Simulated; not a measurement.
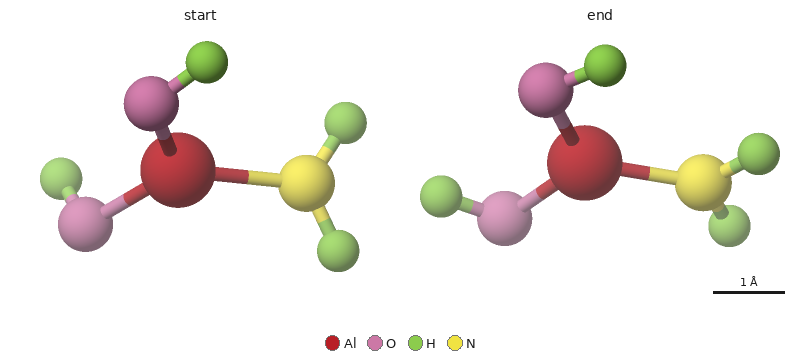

The structure of AlNH$_{4}$O$_{2}$ before (left) and after (right) a relaxation, at one scale.

Style: ball-and-stick. Shown from a free direction.

The run prepares the start of a later molecular dynamics calculation, from a guessed geometry.

These are results of RKS PBE0-D4/STO-3G, not measurements.

Input
```yaml
crystal:
  periodic: [false, false, false]
  atoms:
    - { symbol: Al, position_ang: [0.0, 0.0, 0.0] }
    - { symbol: O, position_ang: [0.0, 0.0, 1.78] }
    - { symbol: H, position_ang: [-0.9095, -0.2814, 2.1171] }
    - { symbol: O, position_ang: [1.5415, 0.0, -0.89] }
    - { symbol: H, position_ang: [1.8414, -0.9519, -1.0449] }
    - { symbol: "N", position_ang: [-1.6627, 0.0, -0.96] }
    - { symbol: H, position_ang: [-2.3316, -0.8164, -0.8614] }
    - { symbol: H, position_ang: [-1.9118, 0.8164, -1.5886] }
basis:
  gaussian: { orbitals: STO-3G }
hamiltonian:
  xc: pbe0
  dispersion: d4
relax:
  f_tol: 0.02
  max_steps: 40
```

Command:
```bash
dft run input.yaml --threads 1 --pin off --max-ram 2048MiB --backend cpu --events-out ev --progress --plain --runs-dir out
```

**What changed between the two?**

Over 10 geometry steps the energy falls by 31.1 kcal/mol. Largest force component: 3.2 eV/Å at the start, 0.014 eV/Å at the end. The atom that moves furthest after the best rigid fit is H7 (1.01 Å). By element the largest moves are H 1.01 Å, O 0.47 Å, Al 0.25 Å, N 0.09 Å. Among the contacts that change: Al1–N6 1.920 → 1.728 Å, Al1–O4 1.780 → 1.703 Å, Al1–O2 1.780 → 1.707 Å, N6–H7 1.060 → 1.031 Å. Among the angles between lasting bonds that change: H7–N6–H8 120.0° → 109.0°, Al1–N6–H7 120.0° → 126.3°, Al1–O4–H5 109.5° → 104.3°. Among other motions, groups turn about Al1–O4 by about 90°, Al1–N6 by about 65°.

Limits of the set-up: STO-3G is a minimal basis, so the numbers are rough.

Time and hardware: the PBE0-D4/STO-3G relaxation behind this (8 atoms in its input) took 19 s of wall time on one thread of Arm Neoverse V1, with a peak memory of 0.12 GiB. The host was shared, so the time is rough. The program was a development build.
